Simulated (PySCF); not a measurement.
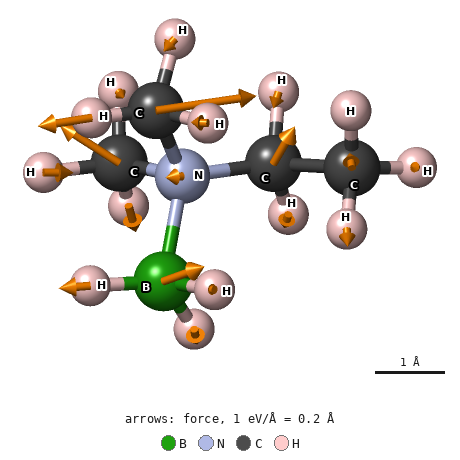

Starting geometry of C4H14BN with the computed forces as orange arrows. Style: ball-and-stick. Shown at a tilt.

The start comes from GFN2-xTB. Its atoms were then displaced at random by about 0.03 Å.

Level of theory: PBE0-D3(BJ)/def2-SVP geometry optimisation, gas phase (PySCF). 

Question: What follows when this structure is relaxed?

Answer: It isn't relaxed: the largest force vector, on a C atom, is 7.55 eV/Å. The final displacements follow the starting forces only in part (cosine between the two patterns 0.34). The largest move after the best rigid fit is that of an H atom, 0.27 Å. By element the largest moves are H 0.27 Å, B 0.14 Å, C 0.08 Å, N 0.04 Å. Among the contacts that change: C–H 1.002 → 1.097 Å, B–H 1.134 → 1.226 Å, C–H 1.185 → 1.096 Å, C–H 1.032 → 1.097 Å. Bond angles that change, for instance: H–B–H 123.9° → 113.0°, H–C–H 102.2° → 110.1°, H–B–H 105.3° → 113.1°. The energy falls by 26.4 kcal/mol in 12 geometry steps.

Timing: the PBE0-D3(BJ)/def2-SVP geometry optimisation behind this (20 atoms in its input) took 4.6 min (wall time) on one thread of AMD EPYC, with a peak memory of 0.63 GiB. The host was shared, so the time is rough.
